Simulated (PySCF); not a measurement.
**C₅H₁₁NO₂Si: density, localisation and related maps**

Input

```
{"job": {"kind": "nmr", "xc": "PBE0", "basis": "pcSseg-1"}, "charge": 0, "multiplicity": 1}
C      2.352917    -1.102832    -1.334134
C      1.621700    -0.456680    -0.416672
C      2.271750     0.340532     0.621844
N      1.569210     0.918354     1.490147
O      0.291433    -0.527492    -0.423470
Si    -0.863829     0.221174     0.485826
C     -0.991525     2.090648     0.234512
O     -2.240702    -0.288660    -0.217102
C     -2.638085    -1.600945    -0.488044
H      3.425558    -1.050182    -1.330307
H      1.884672    -1.691290    -2.102105
H      3.365693     0.371670     0.559986
H      2.063364     1.460207     2.192865
H     -0.793453    -0.259158     1.863352
H     -0.975936     2.346281    -0.821091
H     -1.920169     2.464158     0.649315
H     -0.174538     2.610209     0.718902
H     -2.907779    -2.117126     0.437039
H     -3.508247    -1.561008    -1.144703
H     -1.837183    -2.157183    -0.979200
```

Command:

```sh
OMP_NUM_THREADS=1 python probes_run.py task.json out
```

Geometry: GFN2-xTB.

Theory: PBE0/pcSseg-1, SCF density, gas phase, non-relativistic in PySCF 2.14.0.

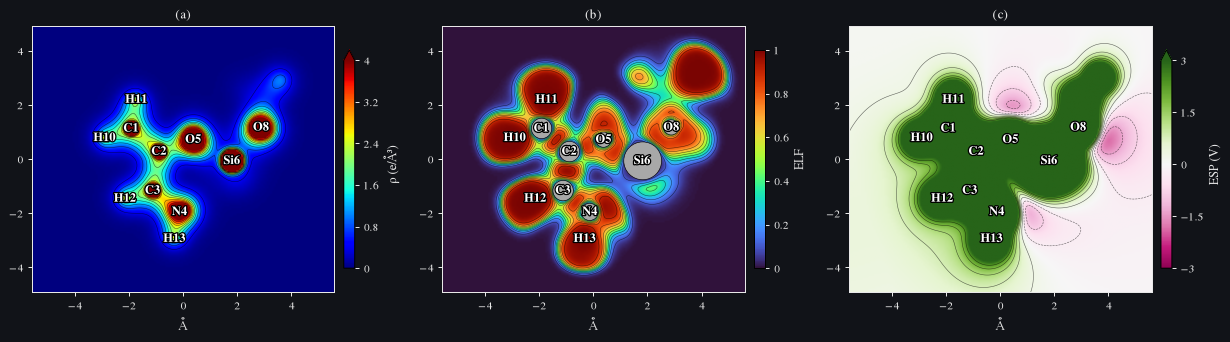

Figure 1. (a) electron density; (b) electron localisation function; (c) molecular electrostatic potential on the plane of atoms C2, C1 and H11. Grey discs cover the atomic cores in the ELF map.

Question: What do the fields say about this system?

Answer:
- Atoms in the plane: C, N, O, Si and H.
- C–N (1.26 Å): ρ at the midpoint is about 2.9 e/Å³; the ELF peaks at about 0.90 between the atoms; a multiple bond.
- C–O (1.33 Å): ρ is about 2.4 e/Å³ halfway; the ELF peaks at about 0.90 between the atoms; a polar covalent bond.
- C–C (1.34 Å): ρ is about 2.3 e/Å³ halfway; the ELF peaks at about 0.95 between the atoms; a multiple bond.
- Si–O (1.63 Å): ρ is about 1.2 e/Å³ halfway; the ELF peaks at about 0.85 between the atoms (a polar covalent bond).
- N–H (1.02 Å): ρ at the midpoint is about 2.8 e/Å³; the ELF climbs to about 1 towards the hydrogen, as it does in any bond to H: an ordinary covalent bond to hydrogen.
- The ELF also peaks beside O8 and O5, away from the bonds: lone-pair regions.
- In this plane, outside the dense part of the molecule, the potential is most negative (−1.8 V) near O8.

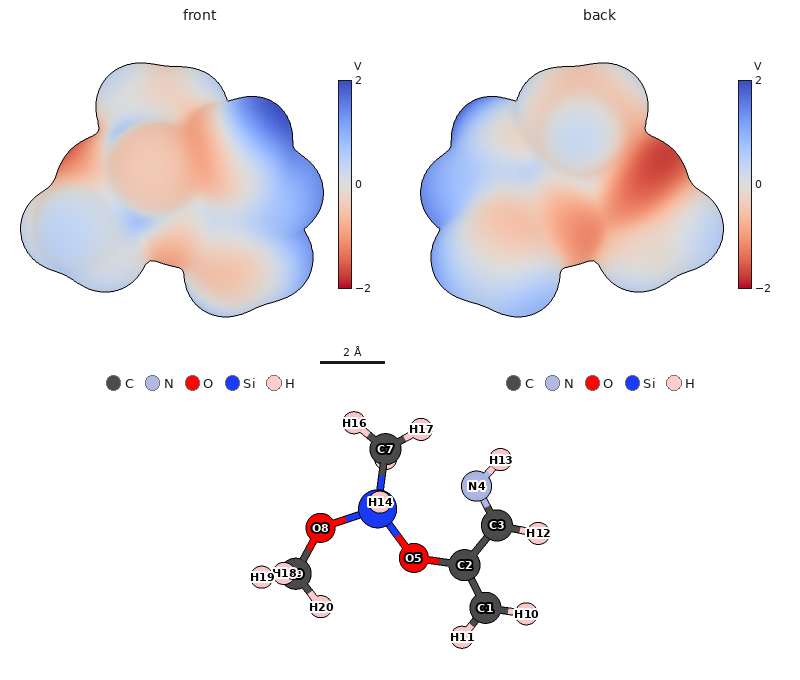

Figure 2. The electrostatic potential painted on the density surface at 0.002 e/bohr³, seen from the front and from behind; the colour scale runs from red (negative) to blue (positive). The bare structure is drawn below in the same view.

Question: Describe the electrostatic potential map.

Answer: The most negative region (about −1.7 V) lies over O8, the most positive (about +1.9 V) over H13. O8 is a likely acceptor of a hydrogen bond.

Cost: the PBE0/pcSseg-1 NMR shielding run behind this (20 atoms in its input) took 50 s of wall time on one thread of Arm Neoverse V2, with a peak memory of 1 GiB. The host was shared, so the time is rough.
